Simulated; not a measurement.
# Be2Si3: one candidate structure

Aim: relax Be2Si3 from this start, Th3Ga2 type (P4/mbm, No. 127), and see where it ends.

Program: an electronic-structure code. Level of theory: DFT PBE, scalar-relativistic, plane waves, PAW. These are calculated values, not measurements.

## 1. The starting structure

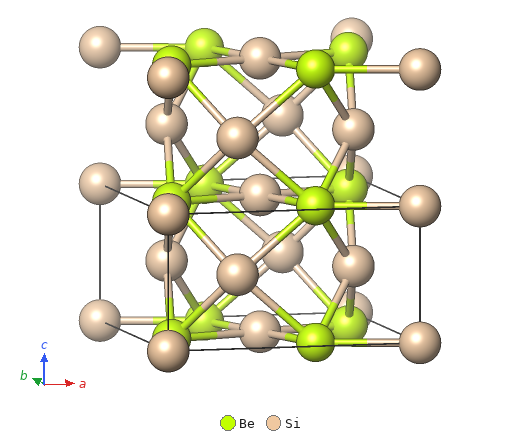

Start, viewed slightly off an axis; beryllium green, silicon light orange. 1×1×2 cells are drawn. Atoms on the faces are drawn again on the opposite ones.

Coordinates:

```cif
data_structure
_symmetry_space_group_name_H-M 'P 1'
_symmetry_Int_Tables_number 1
_cell_length_a 6.2373
_cell_length_b 6.2373
_cell_length_c 3.2933
_cell_angle_alpha 90.000
_cell_angle_beta 90.000
_cell_angle_gamma 90.000
_cell_volume 128.12
loop_
_atom_site_label
_atom_site_type_symbol
_atom_site_fract_x
_atom_site_fract_y
_atom_site_fract_z
_atom_site_occupancy
Be1 Be 0.38270 0.88270 0.00000 1
Be2 Be 0.11730 0.38270 0.00000 1
Be3 Be 0.61730 0.11730 0.00000 1
Be4 Be 0.88270 0.61730 0.00000 1
Si1 Si 0.00000 0.00000 0.00000 1
Si2 Si 0.50000 0.50000 0.00000 1
Si3 Si 0.17680 0.67680 0.50000 1
Si4 Si 0.32320 0.17680 0.50000 1
Si5 Si 0.82320 0.32320 0.50000 1
Si6 Si 0.67680 0.82320 0.50000 1
```

## 2. Probe: one point at the start

File input.yaml:

```yaml
crystal:
  lattice:
    - [6.2372631086, 0.0, 0.0]
    - [0.0, 6.2372631086, 0.0]
    - [0.0, 0.0, 3.2932749213]
  atoms:
    - { symbol: Be, position: [0.3827, 0.8827, 0.0] }
    - { symbol: Be, position: [0.1173, 0.3827, 0.0] }
    - { symbol: Be, position: [0.6173, 0.1173, 0.0] }
    - { symbol: Be, position: [0.8827, 0.6173, 0.0] }
    - { symbol: Si, position: [0.0, 0.0, 0.0] }
    - { symbol: Si, position: [0.5, 0.5, 0.0] }
    - { symbol: Si, position: [0.1768, 0.6768, 0.5] }
    - { symbol: Si, position: [0.3232, 0.1768, 0.5] }
    - { symbol: Si, position: [0.8232, 0.3232, 0.5] }
    - { symbol: Si, position: [0.6768, 0.8232, 0.5] }
basis:
  ecutwfc: 420
kpoints:
  mp_grid: { grid: [4, 4, 6] }
hamiltonian:
  xc: pbe
scf:
  occupations: { method: gaussian, width: 0.1 }
  lower_state_search: "off"
output:
  forces: true
  stress: true
  eigenvalues: true
```

On the command line:

```console
> dft run input.yaml --threads 1 --pin off --max-ram 2560MiB --backend cpu --events-out ev --progress --plain --runs-dir out
```

The log of the run, cut to the lines that bear on the results:

```text
[...]
SCF converged after 6 iterations
Free energy (F): -4181.381248 eV
[...]
E sigma→0 (E₀):  -4181.372577 eV
Entropy (-TS):   -0.017341 eV (-1.734 meV/atom)
Fermi energy:    9.074731 eV
[...]
--- Forces (eV/Å), atoms counted from 1 ---
  atom   1  Be    -0.25145853    -0.25145853     0.00000000
  atom   2  Be     0.25145853    -0.25145853    -0.00000000
  atom   3  Be     0.25145853     0.25145853    -0.00000000
  atom   4  Be    -0.25145853     0.25145853     0.00000000
  atom   5  Si     0.00000000     0.00000000     0.00000000
  atom   6  Si     0.00000000     0.00000000     0.00000000
  atom   7  Si     0.03982803     0.03982803    -0.00000000
  atom   8  Si    -0.03982803     0.03982803     0.00000000
[...]
--- Stress (GPa, compression-positive) ---
       -5.224154      -0.000000       0.000000
       -0.000000      -5.224154      -0.000000
        0.000000      -0.000000      -2.247276
  P = ⅓ Tr σ = -4.2319 GPa (-42.319 kbar)
--- Band table (eV; the first three rows and the last of 24) ---
  k-point 0: bands = ["-4.0676", "-0.8878", "-0.7319", "-0.7319", "-0.2111", "2.9431", "3.1885", "3.2192", "3.2192", "7.2238", "8.7249", "9.4604", "10.0745", "10.0745", "10.4535", "10.6442", "10.6442", "10.9480", "11.1232", "12.0450", "12.0450", "12.5536", "12.5579", "13.0504", "13.0681", [...]
[...]
```

Wall time 5 s (1 thread of Intel Xeon Platinum 8488C (Sapphire Rapids), shared host); peak memory 0.41 GiB.

Read-out: pressure -4.2 GPa, largest force 0.36 eV/Å, gap on this mesh none (metal). With stress or forces this large, a rough relaxation on a coarse mesh goes ahead of the careful one.

## 3. A loose first relaxation

Changes to input.yaml since step 2:

```diff
@@ -29 +29,6 @@
   eigenvalues: true
+relax:
+  adjacent_minimum: "off"
+  f_tol: 0.04
+  max_steps: 70
+  cell: { stress_tol: 0.4 }
```

On the command line:

```console
> dft run input.yaml --threads 1 --pin off --max-ram 2560MiB --backend cpu --events-out ev --progress --plain --runs-dir out
```

The log of the run:

```text
Warning: RAYON_NUM_THREADS=1 ignored (pool sized by the plan → 1); use --threads N
Engine: dft, x86_64-unknown-linux-gnu
Pseudopotentials: kind: paw
Pseudopotential: Be, paw, valence charge 2, recommended cutoff 420 eV (normal), Be.paw
Pseudopotential: Si, paw, valence charge 4, recommended cutoff 420 eV (normal), Si.paw
Functional definition: PBE
  parameter kappa = 0.804
  parameter beta = 0.06672455060314922
  exchange = pbe_x(kappa = kappa, mu = beta*pi^2/3)
  correlation = pbe_c(beta = beta)
Crystal: 10 atoms, lattice volume = 128.120 Å³
Basis set: ecut = 420 eV, 2519 PW (Γ), exchange–correlation on 90×90×48 points (8 copies of the dense FFT grid, shifted against one another)
Bands: 26, of which v1, the nominal top of the filled ones, is band 16 counted from 1 (15 counted from 0)
Symmetry: 16 space group operations
Space group: P4/mbm (ITA 127), of the structure as read, at distance tolerance 5.0e-5 Å
k-points: 24 of 96
Non-local potential: Be, projectors of the file, l = 0: 2, l = 1: 2, l = 2: 1
Non-local potential: Si, projectors of the file, l = 0: 2, l = 1: 2, l = 2: 2
PAW form: soft (Blöchl's): semilocal exchange-correlation on the pseudo side does not see the compensation charge
PAW one-centre angular grid: Be, 110 points (default); XC on 64 Gauss nodes
PAW one-centre angular grid: Si, 110 points (default); XC on 64 Gauss nodes
Initial density: superposition of atomic densities (neutral atoms: chi_scale 0, normalization atom), corrected by the library's trained network
Initial wavefunctions: pseudopotential atomic-orbital guess
Functional: x = pbe(κ = 0.804, μ = 0.2195149727645171), c = pbe(β = 0.06672455060314922)
SCF iter   1: F=—  HF=-4181.386798 eV  |F-HF|=—  |Δ(HF+E_count)|=         —  Δρ=2.88e-3  dr2=2.67e-2  ethr=1.77e-3  ⟨swp⟩=9.8  Hψ=4109  notcnv=0  defer=2
preconditioner: auto → Kerker (q_TF=auto, 2.165 Å⁻¹)  [metal: Δε(μ)=0.077 eV  Ē_g=7.805 eV  σ=0.100 eV  W_gap=0.40  n_scr=22 (ndim 8)  ℏωp=18.6 eV  f_vac=0.000  D(μ)=3.70/eV (n_scr^D=30)]
SCF iter   2: F=—  HF=-4181.382733 eV  |F-HF|=—  |Δ(HF+E_count)|=   4.07e-3  Δρ=1.59e-3  dr2=7.46e-3  ethr=8.33e-5  ⟨swp⟩=1.1  Hψ=831  notcnv=0  defer=3
SCF iter   3: F=—  HF=-4181.381325 eV  |F-HF|=—  |Δ(HF+E_count)|=   1.41e-3  Δρ=1.93e-4  dr2=4.90e-5  ethr=2.33e-5  ⟨swp⟩=2.2  Hψ=858  notcnv=0  defer=3
SCF iter   4: F=—  HF=-4181.381248 eV  |F-HF|=—  |Δ(HF+E_count)|=   7.69e-5  Δρ=7.60e-5  dr2=5.21e-6  ethr=1.53e-7  ⟨swp⟩=2.3  Hψ=900  notcnv=0  defer=3
iter 5 did not close the SCF: its close was put off for the readings that it lacked (scf_convergence_deferred on its scf_iter line)
SCF iter   5: F=-4181.381248 eV  HF=-4181.381248 eV  |F-HF|=9.22e-9  |Δ(HF+E_count)|=   7.37e-9  Δρ=7.82e-6  dr2=6.55e-8  ethr=1.63e-8  ⟨swp⟩=1.7  Hψ=780  notcnv=0  defer=3
SCF iter   6: F=-4181.381248 eV  HF=-4181.381248 eV  |F-HF|=2.80e-10  |Δ(HF+E_count)|=  3.89e-10  Δρ=1.01e-6  dr2=1.14e-9  ethr=2.05e-10  ⟨swp⟩=6.9  Hψ=2709  notcnv=0
SCF 1 converged in 6 iterations: F = -4181.381248 eV  dr2 = 1.14e-9
relax step   1: F+E_penalty+E_count = -4181.38124788 eV  Δ(F+E_penalty+E_count) = +0.000e0 eV  max|allowed force component| = 2.515e-1 eV/Å  Δτ_max = 0.0000 Å  P = -4.232 GPa  Ω = 128.120 Å³  (6 SCF iters, dr2 threshold 1.00e-7 eV, accepted)
Crystal: 10 atoms, lattice volume = 122.729 Å³
Basis set: ecut = 420 eV, 2391 PW (Γ), exchange–correlation on 90×90×48 points (8 copies of the dense FFT grid, shifted against one another)
Initial density: handed on by an earlier stage of this run
Initial wavefunctions: those handed on with the density
iter 1 solved again at ethr=7.99e-5 eV; its pass at ethr=3.10e-3 eV (dr2=2.56e-2 eV) is discarded
SCF iter   1: F=—  HF=-4181.551993 eV  |F-HF|=—  |Δ(HF+E_count)|=         —  Δρ=3.65e-3  dr2=2.63e-2  ethr=7.99e-5  ⟨swp⟩=1.3  Hψ=3790  notcnv=0
preconditioner: auto → Kerker (q_TF=auto, 2.181 Å⁻¹)  [metal: Δε(μ)=0.052 eV  Ē_g=8.029 eV  σ=0.100 eV  W_gap=0.29  n_scr=22 (ndim 8)  ℏωp=19.0 eV  f_vac=0.000  D(μ)=6.81/eV (n_scr^D=70)]
SCF iter   2: F=—  HF=-4181.545943 eV  |F-HF|=—  |Δ(HF+E_count)|=   6.05e-3  Δρ=2.09e-3  dr2=8.03e-3  ethr=7.99e-5  ⟨swp⟩=1.0  Hψ=624  notcnv=0
SCF iter   3: F=—  HF=-4181.543615 eV  |F-HF|=—  |Δ(HF+E_count)|=   2.33e-3  Δρ=2.57e-4  dr2=7.05e-5  ethr=2.51e-5  ⟨swp⟩=2.5  Hψ=1008  notcnv=0
SCF iter   4: F=—  HF=-4181.543538 eV  |F-HF|=—  |Δ(HF+E_count)|=   7.68e-5  Δρ=2.74e-5  dr2=9.01e-7  ethr=3.12e-9  ⟨swp⟩=5.2  Hψ=3385  notcnv=0
SCF iter   5: F=-4181.543538 eV  HF=-4181.543538 eV  |F-HF|=7.87e-9  |Δ(HF+E_count)|=   1.22e-7  Δρ=4.84e-6  dr2=2.93e-8  ethr=2.82e-9  ⟨swp⟩=2.0  Hψ=2085  notcnv=0
SCF 2 converged in 5 iterations: F = -4181.543538 eV  dr2 = 2.93e-8
relax step   2: F+E_penalty+E_count = -4181.54353756 eV  Δ(F+E_penalty+E_count) = -1.623e-1 eV  max|allowed force component| = 5.431e-2 eV/Å  Δτ_max = 0.0311 Å  P = -0.542 GPa  Ω = 122.729 Å³  energy of the carried Pulay correction = +1.089e-3 eV  (5 SCF iters, dr2 threshold 1.00e-6 eV, accepted)
Crystal: 10 atoms, lattice volume = 120.732 Å³
Basis set: ecut = 420 eV, 2347 PW (Γ), exchange–correlation on 90×90×48 points (8 copies of the dense FFT grid, shifted against one another)
iter 1 solved again at ethr=3.91e-5 eV; its pass at ethr=3.10e-3 eV (dr2=1.25e-2 eV) is discarded
SCF iter   1: F=—  HF=-4181.547959 eV  |F-HF|=—  |Δ(HF+E_count)|=         —  Δρ=2.84e-3  dr2=1.32e-2  ethr=3.91e-5  ⟨swp⟩=1.2  Hψ=3816  notcnv=0
preconditioner: auto → Kerker (q_TF=auto, 2.187 Å⁻¹)  [metal: Δε(μ)=0.060 eV  Ē_g=8.129 eV  σ=0.100 eV  W_gap=0.31  n_scr=22 (ndim 8)  ℏωp=19.1 eV  f_vac=0.000  D(μ)=3.34/eV (n_scr^D=22)]
SCF iter   2: F=—  HF=-4181.545325 eV  |F-HF|=—  |Δ(HF+E_count)|=   2.63e-3  Δρ=1.66e-3  dr2=4.15e-3  ethr=3.91e-5  ⟨swp⟩=1.0  Hψ=632  notcnv=0
SCF iter   3: F=—  HF=-4181.544297 eV  |F-HF|=—  |Δ(HF+E_count)|=   1.03e-3  Δρ=1.98e-4  dr2=5.38e-5  ethr=1.30e-5  ⟨swp⟩=2.2  Hψ=966  notcnv=0
SCF iter   4: F=—  HF=-4181.544274 eV  |F-HF|=—  |Δ(HF+E_count)|=   2.30e-5  Δρ=2.52e-5  dr2=7.00e-7  ethr=3.12e-9  ⟨swp⟩=5.4  Hψ=3222  notcnv=0
SCF iter   5: F=-4181.544274 eV  HF=-4181.544274 eV  |F-HF|=3.54e-9  |Δ(HF+E_count)|=   1.21e-8  Δρ=4.78e-6  dr2=2.71e-8  ethr=2.19e-9  ⟨swp⟩=2.0  Hψ=2039  notcnv=0
SCF 3 converged in 5 iterations: F = -4181.544274 eV  dr2 = 2.71e-8
relax step   3: F+E_penalty+E_count = -4181.54427410 eV  Δ(F+E_penalty+E_count) = -7.365e-4 eV  max|allowed force component| = 3.049e-2 eV/Å  Δτ_max = 0.0294 Å  P = +1.367 GPa  Ω = 120.732 Å³  energy of the carried Pulay correction = +1.504e-3 eV  (5 SCF iters, dr2 threshold 1.00e-6 eV, accepted)
[... 10 lines left out ...]
relax step   4: F+E_penalty+E_count = -4181.55967150 eV  Δ(F+E_penalty+E_count) = -1.540e-2 eV  max|allowed force component| = 1.032e-1 eV/Å  Δτ_max = 0.0173 Å  P = +0.440 GPa  Ω = 121.867 Å³  energy of the carried Pulay correction = +1.267e-3 eV  (5 SCF iters, dr2 threshold 1.00e-6 eV, accepted)
[... 9 lines left out ...]
relax step   5: F+E_penalty+E_count = -4181.55665065 eV  Δ(F+E_penalty+E_count) = +3.021e-3 eV  max|allowed force component| = 6.691e-2 eV/Å  Δτ_max = 0.0146 Å  P = -0.601 GPa  Ω = 122.834 Å³  energy of the carried Pulay correction = +1.067e-3 eV  (5 SCF iters, dr2 threshold 1.00e-6 eV, rejected (line search))
[... 10 lines left out ...]
relax step   6: F+E_penalty+E_count = -4181.56996701 eV  Δ(F+E_penalty+E_count) = -1.030e-2 eV  max|allowed force component| = 7.532e-3 eV/Å  Δτ_max = 0.0221 Å  P = -0.210 GPa  Ω = 122.469 Å³  energy of the carried Pulay correction = +1.143e-3 eV  (5 SCF iters, accepted)
[... 8 lines left out ...]
relax step   7: F+E_penalty+E_count = -4181.57012394 eV  Δ(F+E_penalty+E_count) = -1.569e-4 eV  max|allowed force component| = 8.761e-3 eV/Å  Δτ_max = 0.0039 Å  P = -0.012 GPa  Ω = 122.130 Å³  energy of the carried Pulay correction = +1.213e-3 eV  (3 SCF iters, dr2 threshold 6.54e-7 eV, accepted)
[... 7 lines left out ...]
relax step   8: F+E_penalty+E_count = -4181.57059108 eV  Δ(F+E_penalty+E_count) = -4.671e-4 eV  max|allowed force component| = 3.018e-3 eV/Å  Δτ_max = 0.0012 Å  P = -0.021 GPa  Ω = 122.186 Å³  energy of the carried Pulay correction = +1.201e-3 eV  (3 SCF iters, dr2 threshold 4.57e-7 eV, accepted)
Initial wavefunctions: pseudopotential atomic-orbital guess (no wavefunctions were taken with the density)
iter 1 solved again at ethr=3.01e-6 eV; its pass at ethr=3.10e-3 eV (dr2=9.62e-4 eV) is discarded
SCF iter   1: F=—  HF=-4181.570014 eV  |F-HF|=—  |Δ(HF+E_count)|=         —  Δρ=3.44e-5  dr2=2.08e-7  ethr=3.01e-6  ⟨swp⟩=2.3  Hψ=5133  notcnv=0
eigensolver tolerance schedule: the retry pair's looser diagonalisation over-reported the residual by 4625.86 of it (diagonalisation noise at an unbounded share of the residual, at the tolerance the schedule requests for it); recorded, not acted on — ethr = c·dr2/N_el stays at c = 1.0e-1
preconditioner: auto → Kerker (q_TF=auto, 2.182 Å⁻¹)  [metal: Δε(μ)=0.091 eV  Ē_g=8.072 eV  σ=0.100 eV  W_gap=0.47  n_scr=22 (ndim 8)  ℏωp=19.0 eV  f_vac=0.000  D(μ)=4.95/eV (n_scr^D=38)]
SCF iter   2: F=—  HF=-4181.569966 eV  |F-HF|=—  |Δ(HF+E_count)|=   4.72e-5  Δρ=1.84e-5  dr2=6.76e-8  ethr=6.50e-10  ⟨swp⟩=2.6  Hψ=1060  notcnv=0
SCF iter   3: F=-4181.569967 eV  HF=-4181.569967 eV  |F-HF|=1.90e-10  |Δ(HF+E_count)|=   3.88e-7  Δρ=1.12e-6  dr2=1.31e-9  ethr=2.00e-11  ⟨swp⟩=4.4  Hψ=2748  notcnv=0
SCF 9 converged in 3 iterations: F = -4181.569967 eV  dr2 = 1.31e-9
relax step   9: F+E_penalty+E_count = -4181.56996667 eV  Δ(F+E_penalty+E_count) = +6.244e-4 eV  max|allowed force component| = 3.083e-3 eV/Å  Δτ_max = 0.0000 Å  P = -0.032 GPa  Ω = 122.186 Å³  stress off target by 3.66e-2 GPa  SCF on the basis re-selected at this cell (its energy is not comparable with the rows above)  (3 SCF iters)
basis re-selected at this cell: Δ(F+E_penalty+E_count) = +6.244e-4 eV, ΔP = -0.012 GPa vs the last step (what re-selecting the basis moved, of the pressure what is left beyond the Pulay correction that the steps carried, after the strain that the cell walked since its last selection, with what the two solves' SCF thresholds leave and, on support functions, any second-order correction that the steps lacked; it is no measure of the basis error at this ecutwfc). This SCF's stress stands 3.66e-2 GPa from its target on what of the cell is left free (relax.cell.stress_tol is 4.00e-1 GPa) and its largest allowed force component is 3.08e-3 eV/Å (relax.f_tol is 4.00e-2 eV/Å): within both
SCF converged after 3 iterations
Free energy (F): -4181.569967 eV
Harris-Foulkes:  -4181.569967 eV  (|F-HF|=1.90e-10)
Internal energy: -4181.545222 eV  (E = F + TS)
E sigma→0 (E₀):  -4181.557594 eV
Entropy (-TS):   -0.024745 eV (-2.474 meV/atom)
Fermi energy:    9.732183 eV
--- Per-component energies (eV) ---
  E_band       = 134.782719
  E_kinetic    = 325.391332
  E_local      = 14.468743  (includes V_loc(G=0)·N_el)
  E_nonlocal   = 171.046463
  E_hartree    = 4.654667
  E_xc         = -413.410474
  E_vxc        = -367.944242  (∫ρ·V_xc dr)
  E_paw        = -3311.558559  (= ΣΔE_a)
  E_vpaw       = -17.488861  (= ΣTr[D̂ρ^β])
  E_aug_tail   = 0.000041  (compensation charges beyond the density's cutoff)
  E_ewald      = -972.137436
  E_smearing   = -0.024745  (= −TS)
  E_closure    = 0.000000  (closes the sum)
  Σ components = -4181.569967   (vs F -4181.569967, Δ=0.00e0)
--- Forces (eV/Å), atoms counted from 1 ---
  atom   1  Be     0.00308290     0.00308290     0.00000000
  atom   2  Be    -0.00308290     0.00308290    -0.00000000
  atom   3  Be    -0.00308290    -0.00308290    -0.00000000
  atom   4  Be     0.00308290    -0.00308290     0.00000000
  atom   5  Si    -0.00000000    -0.00000000     0.00000000
  atom   6  Si     0.00000000    -0.00000000     0.00000000
  atom   7  Si    -0.00141244    -0.00141244     0.00000000
  atom   8  Si     0.00141244    -0.00141244     0.00000000
  atom   9  Si     0.00141244     0.00141244     0.00000000
  atom  10  Si    -0.00141244     0.00141244    -0.00000000
  max |Σ_I F_I| component: 2.65e-17 eV/Å
--- Stress (GPa, compression-positive) ---
       -0.030075       0.000000       0.000000
        0.000000      -0.030075      -0.000000
        0.000000      -0.000000      -0.036644
  P = ⅓ Tr σ = -0.0323 GPa (-0.323 kbar)
--- Band table (eV; the first three rows and the last of 24) ---
  k-point 0: bands = ["-3.8744", "-0.4837", "-0.2525", "-0.2525", "0.1726", "3.5491", "3.7593", "3.7593", "3.8965", "6.9413", "9.5044", "10.3027", "10.4438", "10.6127", "10.6127", "11.1420", "11.2033", "11.3798", "11.3798", "12.4821", "12.4821", "12.8271", "13.4064", "13.6537", "13.6537", "13.8974"]
  k-point 1: bands = ["-3.5390", "-0.1496", "0.0871", "0.0871", "0.4904", "3.4475", "4.0729", "4.0729", "4.1614", "5.0608", "8.0432", "8.0432", "8.3015", "8.3824", "10.6236", "10.6280", "11.1910", "11.1910", "11.7118", "11.7426", "12.2216", "12.2216", "13.4633", "14.2473", "14.2473", "14.3798"]
  k-point 2: bands = ["-2.5424", "0.8131", "1.0975", "1.0975", "1.3871", "1.4094", "4.6876", "4.7781", "4.7781", "5.2762", "5.3788", "5.4322", "5.4322", "6.0418", "8.8526", "8.8526", "9.0710", "9.2525", "11.5783", "11.7095", "12.7750", "12.7750", "14.5736", "15.0883", "15.0883", "15.4727"]
  k-point 23: bands = ["0.5238", "0.5238", "0.5243", "0.5243", "1.1252", "1.1252", "1.9847", "1.9847", "7.2595", "7.2595", "8.0902", "8.0902", "8.1006", "8.1006", "8.2588", "8.2588", "8.3574", "8.3574", "8.8494", "8.8494", "9.1235", "9.1235", "10.3096", "10.3096", "14.8894", "14.8894"]
--- Relaxed structure (8 steps of the walk, 7 accepted, 1 SCFs on fresh bases) ---
  F+E_penalty+E_count = -4181.56996667 eV   max|allowed force component| = 3.083e-3 eV/Å   (the final SCF, on the basis selected at the relaxed cell)
  cell:  # Å, volume = 122.1860 Å³
    - [6.032432164985234, 1.5488494341696353e-33, -4.2667827885949786e-33]
    - [5.9571132083447515e-34, 6.032432164985234, 2.9785566041723757e-34]
    - [-2.140808183738313e-33, 1.5726778869835308e-34, 3.3576592555905]
  atoms:
    - { symbol: Be, position: [0.37689476174971415, 0.8768947617497144, -5.330860866630444e-34] }
    - { symbol: Be, position: [0.12310523825028581, 0.3768947617497142, -6.514158474462779e-35] }
    - { symbol: Be, position: [0.6231052382502857, 0.12310523825028581, -1.3103133595741046e-34] }
    - { symbol: Be, position: [0.8768947617497144, 0.6231052382502857, 5.3976805597875285e-34] }
    - { symbol: Si, position: [1.4949086676364543e-19, -3.911098258351235e-19, 4.269236919325872e-34] }
    - { symbol: Si, position: [0.5, 0.5, -2.361382685913562e-34] }
    - { symbol: Si, position: [0.1718590918747998, 0.6718590918747998, 0.49999999999999994] }
    - { symbol: Si, position: [0.3281409081252003, 0.1718590918747998, 0.49999999999999994] }
    - { symbol: Si, position: [0.8281409081252004, 0.3281409081252003, 0.49999999999999994] }
    - { symbol: Si, position: [0.6718590918747998, 0.8281409081252004, 0.49999999999999994] }
```

It took 53 s on 1 thread of Intel Xeon Platinum 8488C (Sapphire Rapids), shared host; peak memory 0.43 GiB.

Step by step:

| step | E - E(step 1) (eV/cell) | largest force component (eV/Å) | pressure (GPa) | volume (Å³) |
| --- | --- | --- | --- | --- |
| 1 | 0.0000 | 0.2515 | -4.23 | 128.12 |
| 2 | -0.1623 | 0.0543 | -0.54 | 122.73 |
| 3 | -0.1630 | 0.0305 | 1.37 | 120.73 |
| 4 | -0.1784 | 0.1032 | 0.44 | 121.87 |
| 5 | -0.1754 | 0.0669 | -0.60 | 122.83 |
| 6 | -0.1887 | 0.0075 | -0.21 | 122.47 |
| 7 | -0.1889 | 0.0088 | -0.01 | 122.13 |
| 8 | -0.1893 | 0.0030 | -0.02 | 122.19 |
| 9 | -0.1887 | 0.0031 | -0.03 | 122.19 |

Step 1 is the start. Step 9 repeats the geometry before it on a plane-wave basis chosen anew for that cell, so its energy need not be comparable with the rows above. Step 5 was tried and not accepted.

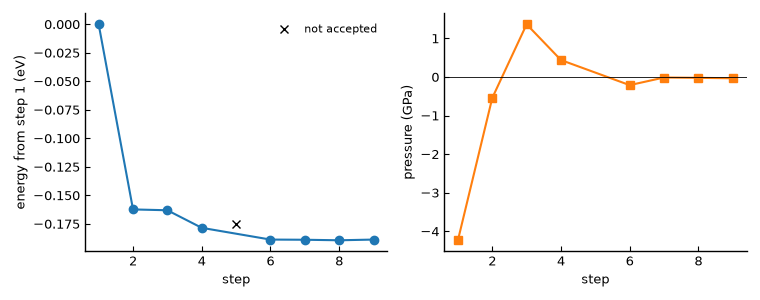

Energy and pressure along the relaxation.

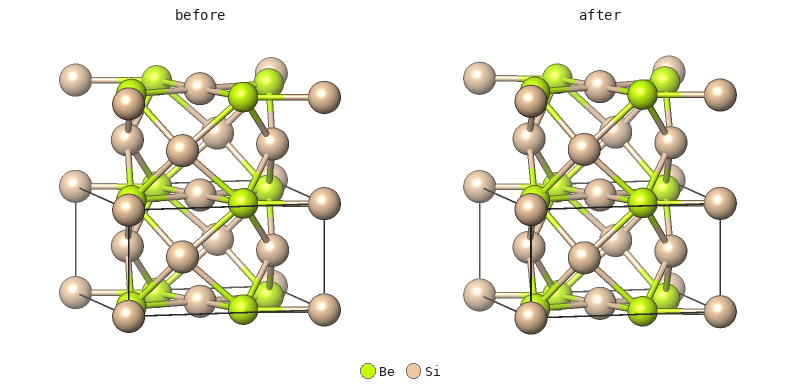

Before and after, at one scale.

|  | before | after | change |
| --- | --- | --- | --- |
| a (Å) | 6.237 | 6.032 | -3.3 % |
| b (Å) | 6.237 | 6.032 | -3.3 % |
| c (Å) | 3.293 | 3.358 | +2.0 % |
| volume (Å³/atom) | 12.81 | 12.22 | -4.6 % |
| shortest distance (Å) | 2.069 | 2.100 | +1.5 % |
| space group (0.01 Å) | P4/mbm | P4/mbm | same |

Forces and stress were held to the start's 16 operations: a distortion of lower symmetry was not tested.

[end of part 1 of 2]
